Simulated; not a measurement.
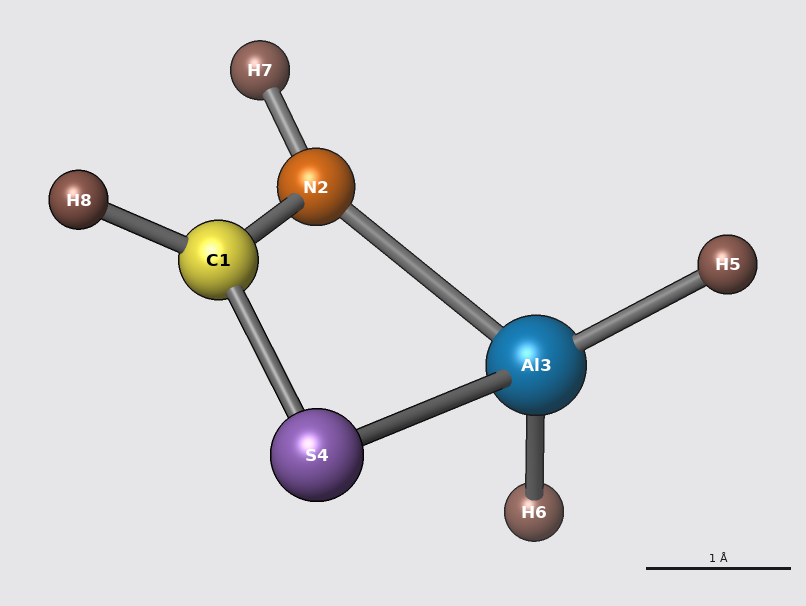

The computed structure is the end point of a PBE-D4/def2-SVP optimisation. No frequency run is at hand to confirm it as a minimum.

Which atoms are bonded, and how long are the bonds?

```json
{"bond": "C1–N2", "length (Å)": "1.317"}
{"bond": "C1–S4", "length (Å)": "1.714"}
{"bond": "C1–H8", "length (Å)": "1.110"}
{"bond": "N2–Al3", "length (Å)": "1.971"}
{"bond": "N2–H7", "length (Å)": "1.025"}
{"bond": "Al3–S4", "length (Å)": "2.410"}
{"bond": "Al3–H5", "length (Å)": "1.599"}
{"bond": "Al3–H6", "length (Å)": "1.599"}
```

Run time: the run behind this (8 atoms in its input) took 11 s on 2 threads of Intel Xeon 6975P-C. The host was shared with other jobs. The program was a development build.
